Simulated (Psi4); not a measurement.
# AlF₂: excited-state calculation

- system: AlF₂, multiplicity 3
- method: TDA (B3LYP)/jun-cc-pV(D+d)Z, UKS (Psi4 1.11)

The geometry comes from this level: PBE0-D4/def2-TZVP.

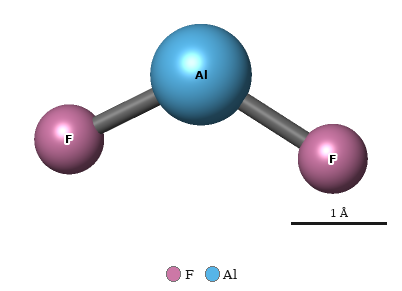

*The structure (ball-and-stick view, seen at a tilt). Sticks mark near contacts.*

### Outcome

- outcome: refused by the program
- hardware: 1 thread of Intel Xeon (Sapphire Rapids), 16 GiB of memory available, shared host

### What went wrong

Some settings of this run were drawn to be unusual or wrong (multiplicity set to 3 (from 2)). The program refused the input: “Inconsistent or unspecified chg/mult: sys chg: None, frag chg: [0.0], sys mult: None, frag mult: [3]”

### The input (job.dat)
```python
memory 1.6 GB

molecule {
  0 3
  F
  Al 1 1.646548
  F 2 1.646538 1 119.65199
  no_reorient
  no_com
}

set {
  basis     jun-cc-pV(D+d)Z
  reference uks
  scf_type  df
  save_jk   true
}

from psi4.driver.procrouting.response.scf_response import tdscf_excitations
E, wfn = energy('b3lyp', return_wfn=True)
states = tdscf_excitations(wfn, states=4, tda=True)
```

Run as:
```bash
psi4 -n 1 job.dat job.out
```

### The program's output
```
Psi4 1.11 release

qcelemental.exceptions.ValidationError: Inconsistent or unspecified chg/mult: sys chg: None, frag chg: [0.0], sys mult: None, frag mult: [3]

Printing out the relevant lines from the Psithon --> Python processed input file:
    from psi4.driver.wrapper_database import database, db, DB_RGT, DB_RXN
    from psi4.driver.wrapper_autofrag import auto_fragments
    psi4_io = core.IOManager.shared_object()
    core.set_memory_bytes(1600000000)

--> geometry("""
      0 3
      F
      Al 1 1.646548
      F 2 1.646538 1 119.65199
      no_reorient

!----------------------------------------------------------------------------------!
!                                                                                  !
!  Inconsistent or unspecified chg/mult: sys chg: None, frag chg: [0.0], sys mult: !
!     None, frag mult: [3]                                                         !
!                                                                                  !
!----------------------------------------------------------------------------------!

    Psi4 run time: 0:00:00.00
```

The Psi4 run behind this (3 atoms in its input) lasted 0.91 s of wall time on one thread of Intel Xeon Platinum 8488C (Sapphire Rapids). The machine was shared with other jobs, which can slow a run.
